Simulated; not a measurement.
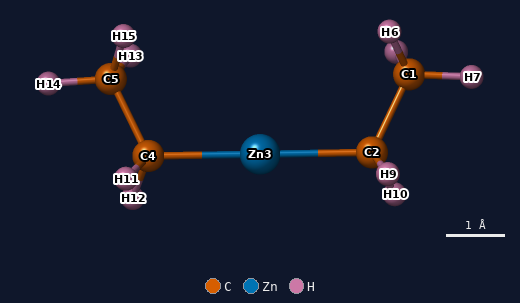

Fig. 1: The input geometry (ball-and-stick view, seen at a tilt; atoms are numbered from 1 in the order of the input). Sticks mark near contacts. Bond lengths as drawn: C–C 1.53 Å, C–H 1.09 to 1.10 Å and C–Zn 1.96 Å.

# Geometry relaxation of C4H10Zn (part 1 of 2)

C4H10Zn, computed with HF/3-21G, RHF.

The geometry comes from this level: PBE0-D4/def2-TZVP. Figures and captions count atoms from 1; the log counts them from 0 in places.

### Input file
```yaml
crystal:
  periodic: [false, false, false]
  atoms:
    - {symbol: C, position_ang: [0.235270, 1.980200, 1.807360]}
    - {symbol: C, position_ang: [1.039000, 0.686130, 1.679060]}
    - {symbol: Zn, position_ang: [0.521310, -0.479880, 0.193880]}
    - {symbol: C, position_ang: [0.000380, -1.642790, -1.292580]}
    - {symbol: C, position_ang: [-1.157340, -1.131600, -2.150140]}
    - {symbol: H, position_ang: [-0.830540, 1.786550, 1.957870]}
    - {symbol: H, position_ang: [0.570280, 2.589730, 2.654020]}
    - {symbol: H, position_ang: [0.320050, 2.604740, 0.913570]}
    - {symbol: H, position_ang: [0.961770, 0.105170, 2.605510]}
    - {symbol: H, position_ang: [2.104800, 0.917890, 1.568710]}
    - {symbol: H, position_ang: [-0.247790, -2.627070, -0.878570]}
    - {symbol: H, position_ang: [0.885570, -1.805020, -1.918630]}
    - {symbol: H, position_ang: [-0.929610, -0.166540, -2.611560]}
    - {symbol: H, position_ang: [-1.402420, -1.823120, -2.963990]}
    - {symbol: H, position_ang: [-2.070730, -0.994400, -1.564490]}
basis:
  gaussian:
    orbitals: 3-21G.json
hamiltonian:
  xc: hf
output:
  orbitals: {seedname: orbitals}
relax:
  f_tol: 0.002
```

Run on 1 thread of Arm Neoverse V2, 24 GiB of memory available, shared host.

Run as:
```bash
dft run input.yaml --threads 1 --pin off --max-ram 3480MiB --events-out events.jsonl --progress --plain --runs-dir runs
```

### What the program printed
```
The last accepted step is kept in runs//last_step.txt (removed where the run ends without a failure and the disk answers)
Functional definition: HF
  name "HF"
  exchange = exact_x
  correlation = 0
1039 factors; integrals over basis functions are off by at most 5.2e-4 eV
mean field evaluation 1: about -52394.7851 eV, gradient 3.1e1 eV
mean field evaluation 2: about -52395.0479 eV, gradient 3.1e1 eV
mean field evaluation 4: about -52397.3967 eV, gradient 3.9e0 eV
mean field evaluation 8: about -52397.4304 eV, gradient 6.0e-2 eV
mean field -52397.43046147 eV, -1925.5700532052 hartree, gradient 2.1e-5 eV, S^2 0.000000; 0 other end points of the search recorded, 0 dependent functions left out
the calculation of the forces begins
reference -52397.43046147 eV, -1925.5700532052 hartree; 32, 32 occupied and 53, 53 virtual orbitals, 1039 factors
relax step   1: F+E_penalty+E_count = -52397.43046147 eV  Δ(F+E_penalty+E_count) = +0.000e0 eV  max|allowed force component| = 7.993e-1 eV/Å  Δτ_max = 0.0000 Å  (33 SCF iters, accepted)
these checks for a lower state are left out or cut short: starts, cluster_reference, orbital_swaps, neighbouring_geometries, increment
1039 factors; integrals over basis functions are off by at most 5.2e-4 eV
mean field evaluation 16: about -52397.4572 eV, gradient 6.6e-4 eV
mean field -52397.45723512 eV, -1925.5710371184 hartree, gradient 3.1e-5 eV, S^2 0.000000; 0 other end points of the search recorded, 0 dependent functions left out
[... from here on the field's lines of each further geometry are left out, up to the last ...]
relax step   2: F+E_penalty+E_count = -52397.45723512 eV  Δ(F+E_penalty+E_count) = -2.677e-2 eV  max|allowed force component| = 3.411e-1 eV/Å  Δτ_max = 0.0206 Å  (32 SCF iters, accepted)
relax step   3: F+E_penalty+E_count = -52397.46334846 eV  Δ(F+E_penalty+E_count) = -6.113e-3 eV  max|allowed force component| = 4.117e-2 eV/Å  Δτ_max = 0.0213 Å  (31 SCF iters, accepted)
relax step   4: F+E_penalty+E_count = -52397.46465640 eV  Δ(F+E_penalty+E_count) = -1.308e-3 eV  max|allowed force component| = 3.689e-2 eV/Å  Δτ_max = 0.0213 Å  (32 SCF iters, accepted)
relax step   5: F+E_penalty+E_count = -52397.46735079 eV  Δ(F+E_penalty+E_count) = -2.694e-3 eV  max|allowed force component| = 4.733e-2 eV/Å  Δτ_max = 0.0559 Å  (30 SCF iters, accepted)
relax step   6: F+E_penalty+E_count = -52397.46836457 eV  Δ(F+E_penalty+E_count) = -1.014e-3 eV  max|allowed force component| = 2.391e-1 eV/Å  Δτ_max = 0.1967 Å  (30 SCF iters, accepted)
relax step   7: F+E_penalty+E_count = -52397.47363715 eV  Δ(F+E_penalty+E_count) = -5.273e-3 eV  max|allowed force component| = 7.455e-2 eV/Å  Δτ_max = 0.0682 Å  (31 SCF iters, accepted)
relax step   8: F+E_penalty+E_count = -52397.47547677 eV  Δ(F+E_penalty+E_count) = -1.840e-3 eV  max|allowed force component| = 5.669e-2 eV/Å  Δτ_max = 0.0334 Å  (31 SCF iters, accepted)
relax step   9: F+E_penalty+E_count = -52397.47708482 eV  Δ(F+E_penalty+E_count) = -1.608e-3 eV  max|allowed force component| = 4.127e-2 eV/Å  Δτ_max = 0.0861 Å  (30 SCF iters, accepted)
relax step  10: F+E_penalty+E_count = -52397.47722632 eV  Δ(F+E_penalty+E_count) = -1.415e-4 eV  max|allowed force component| = 1.358e-2 eV/Å  Δτ_max = 0.0116 Å  (33 SCF iters, accepted)
relax step  11: F+E_penalty+E_count = -52397.47727510 eV  Δ(F+E_penalty+E_count) = -4.878e-5 eV  max|allowed force component| = 6.870e-3 eV/Å  Δτ_max = 0.0049 Å  (33 SCF iters, accepted)
the calculation of the forces begins
reference -52397.47728463 eV, -1925.5717739244 hartree; 32, 32 occupied and 53, 53 virtual orbitals, 1039 factors
relax step  12: F+E_penalty+E_count = -52397.47728463 eV  Δ(F+E_penalty+E_count) = -9.531e-6 eV  max|allowed force component| = 6.219e-4 eV/Å  Δτ_max = 0.0049 Å  (33 SCF iters, accepted)
1039 factors; integrals over basis functions are off by at most 5.3e-4 eV
mean field evaluation 96: about -52397.4773 eV, gradient 3.3e-5 eV
```

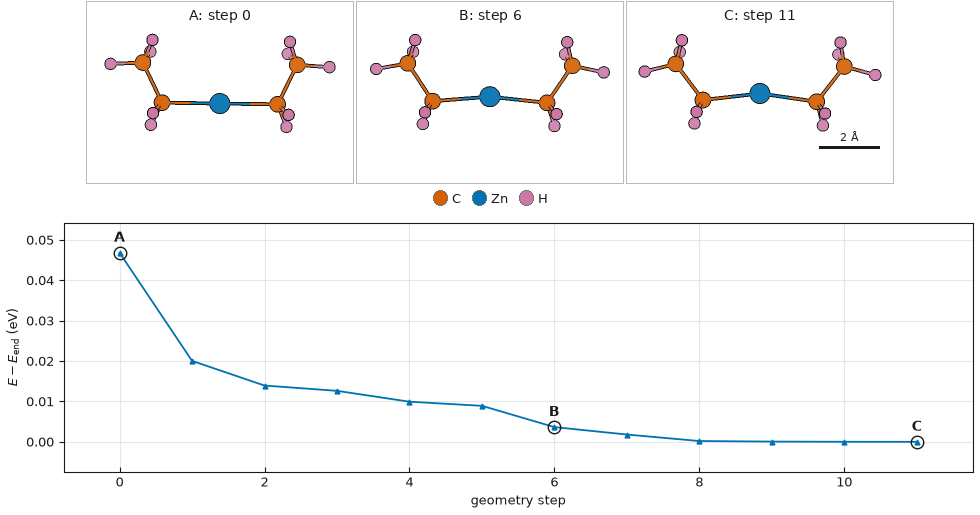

Fig. 2: Frames of the relaxation (ball-and-stick view, seen at a tilt) above the curves, on which the letters mark them (the first geometry is step 0 here and step 1 in the log).

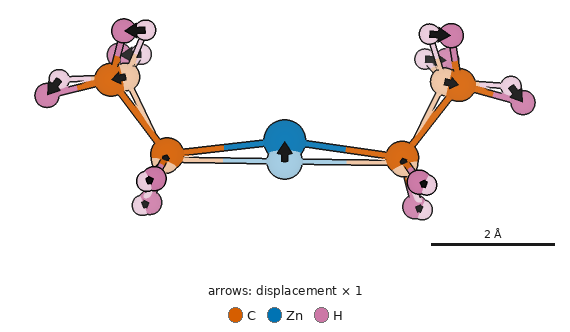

Fig. 3: Start (faint) and end (solid) with the displacements as black arrows, at true length (ball-and-stick view, seen at a tilt). The two geometries are laid on each other by the best rigid fit. The energy falls by 0.047 eV in 11 geometry steps. The largest force component goes from 0.8 to 0.00062 eV/Å. The largest moves after the best rigid fit, 0.36 Å, are those of H6, H8, H13 and H15. Largest moves by element: H 0.36 Å, Zn 0.35 Å, C 0.25 Å. Among the contacts that change: C1–C2 1.529 → 1.548 Å, C2–Zn3 1.958 → 1.944 Å, C1–H7 1.096 → 1.087 Å, C1–H6 1.094 → 1.086 Å. Among the angles that change: C2–Zn3–C4 179.9° → 164.9°, C1–C2–Zn3 115.4° → 119.2°. (Atoms are counted from 1 in the order of the input.)

```
mean field -52397.47728463 eV, -1925.5717739244 hartree, gradient 3.3e-5 eV, S^2 0.000000; 1 other end points of the search recorded, 0 dependent functions left out
the calculation of the forces begins
reference -52397.47728463 eV, -1925.5717739244 hartree; 32, 32 occupied and 53, 53 virtual orbitals, 1039 factors
Total energy: -52397.47728463 eV, -1925.5717739244 hartree
Atom 0 at     0.336527     2.090279     2.004961 Å, force     0.000241    -0.000489    -0.000213 eV/Å
Atom 1 at     0.967073     0.727185     1.631421 Å, force    -0.000223    -0.000232    -0.000379 eV/Å
Atom 2 at     0.274183    -0.251889     0.101580 Å, force    -0.000116    -0.000010     0.000048 eV/Å
Atom 3 at    -0.055831    -1.565539    -1.292877 Å, force    -0.000013     0.000310     0.000401 eV/Å
Atom 4 at    -1.184754    -1.309823    -2.320150 Å, force     0.000491     0.000005     0.000336 eV/Å
Atom 5 at    -0.720019     1.988179     2.233275 Å, force    -0.000322     0.000269     0.000081 eV/Å
Atom 6 at     0.814096     2.531154     2.875774 Å, force    -0.000055     0.000296     0.000165 eV/Å
Atom 7 at     0.426315     2.803905     1.191623 Å, force    -0.000183     0.000445    -0.000064 eV/Å
Atom 8 at     0.901500     0.068252     2.497601 Å, force    -0.000110    -0.000622     0.000087 eV/Å
Atom 9 at     2.034873     0.874776     1.467717 Å, force     0.000485    -0.000171    -0.000354 eV/Å
Atom 10 at    -0.245988    -2.520644    -0.802564 Å, force     0.000080    -0.000223     0.000597 eV/Å
Atom 11 at     0.878867    -1.706911    -1.836110 Å, force     0.000609     0.000120    -0.000001 eV/Å
Atom 12 at    -1.012467    -0.394162    -2.877575 Å, force    -0.000287     0.000242    -0.000329 eV/Å
Atom 13 at    -1.264165    -2.117701    -3.042497 Å, force    -0.000211    -0.000047    -0.000267 eV/Å
Atom 14 at    -2.150211    -1.217069    -1.832160 Å, force    -0.000385     0.000106    -0.000109 eV/Å
Dipole moment:    -0.051315     0.047382    -0.019199 e Å
```

### Trajectory as extended XYZ (Å, eV, eV/Å), 12 frames, from step=1 to step=12
```
15
Properties=species:S:1:pos:R:3:forces:R:3 step=1 energy=-52397.43046
C     0.2353    1.9802    1.8074   -0.3417   0.6922   0.1661
C     1.0390    0.6861    1.6791    0.3985  -0.7993  -0.1885
Zn    0.5213   -0.4799    0.1939   -0.1003   0.0917  -0.0366
C     0.0004   -1.6428   -1.2926    0.6743  -0.1870   0.5863
C    -1.1573   -1.1316   -2.1501   -0.5822   0.1578  -0.5101
H    -0.8305    1.7866    1.9579    0.2596   0.0090  -0.0176
H     0.5703    2.5897    2.6540   -0.0978  -0.1516  -0.2265
H     0.3201    2.6047    0.9136    0.0176  -0.1630   0.2021
H     0.9618    0.1052    2.6055    0.0250   0.2389  -0.1357
H     2.1048    0.9179    1.5687   -0.2482   0.0449   0.1122
H    -0.2478   -2.6271   -0.8786   -0.0014   0.1850  -0.2047
H     0.8856   -1.8050   -1.9186   -0.2724  -0.0116   0.0437
H    -0.9296   -0.1665   -2.6116   -0.0129  -0.2361   0.1092
H    -1.4024   -1.8231   -2.9640    0.0550   0.1910   0.2110
H    -2.0707   -0.9944   -1.5645    0.2270  -0.0618  -0.1110
15
Properties=species:S:1:pos:R:3:forces:R:3 step=2 energy=-52397.45724
C     0.2402    1.9881    1.8190   -0.2172   0.3411   0.0282
C     1.0392    0.6808    1.6750    0.2057  -0.3064  -0.0140
Zn    0.5079   -0.4676    0.1889   -0.0351   0.0324  -0.0130
C     0.0038   -1.6407   -1.2872    0.2808  -0.1408   0.1943
C    -1.1603   -1.1414   -2.1611   -0.3075   0.1415  -0.2233
H    -0.8196    1.7956    1.9726    0.0641  -0.0003  -0.0081
H     0.5789    2.5885    2.6627    0.0035  -0.0770  -0.0565
H     0.3277    2.6115    0.9314    0.0030  -0.0438   0.0474
H     0.9642    0.1206    2.6084   -0.0102   0.0226  -0.0537
H     2.0981    0.9268    1.5800   -0.0574  -0.0109  -0.0113
H    -0.2519   -2.6260   -0.8938    0.0053   0.0584  -0.0080
H     0.8724   -1.8106   -1.9256   -0.0414   0.0248   0.0349
H    -0.9323   -0.1831   -2.6234   -0.0022  -0.0567   0.0311
H    -1.3981   -1.8340   -2.9676    0.0502   0.0276   0.0766
H    -2.0701   -1.0084   -1.5793    0.0583  -0.0126  -0.0246
15
Properties=species:S:1:pos:R:3:forces:R:3 step=3 energy=-52397.46335
C     0.2406    1.9982    1.8273    0.0378  -0.0193   0.0263
C     1.0384    0.6750    1.6696   -0.0260   0.0326  -0.0028
Zn    0.4927   -0.4537    0.1833   -0.0231   0.0212  -0.0086
C     0.0072   -1.6373   -1.2809   -0.0316   0.0202  -0.0184
C    -1.1665   -1.1460   -2.1715    0.0281  -0.0412  -0.0019
H    -0.8168    1.8103    1.9862   -0.0056  -0.0244  -0.0014
H     0.5927    2.5821    2.6729    0.0134  -0.0036   0.0119
H     0.3297    2.6257    0.9458    0.0130  -0.0111  -0.0183
H     0.9628    0.1116    2.5985   -0.0200   0.0035   0.0097
H     2.0956    0.9172    1.5707    0.0026   0.0197  -0.0109
H    -0.2464   -2.6191   -0.8835   -0.0222  -0.0015   0.0036
H     0.8770   -1.8045   -1.9145    0.0002   0.0148  -0.0171
H    -0.9409   -0.1926   -2.6393    0.0220   0.0093   0.0075
H    -1.3883   -1.8495   -2.9690    0.0079  -0.0160  -0.0040
H    -2.0779   -1.0173   -1.5957    0.0035  -0.0041   0.0245
```

The run behind this (15 atoms in its input) took 18 s of wall time on one thread of Arm Neoverse V2. The machine was shared with other jobs. The program was a development build.
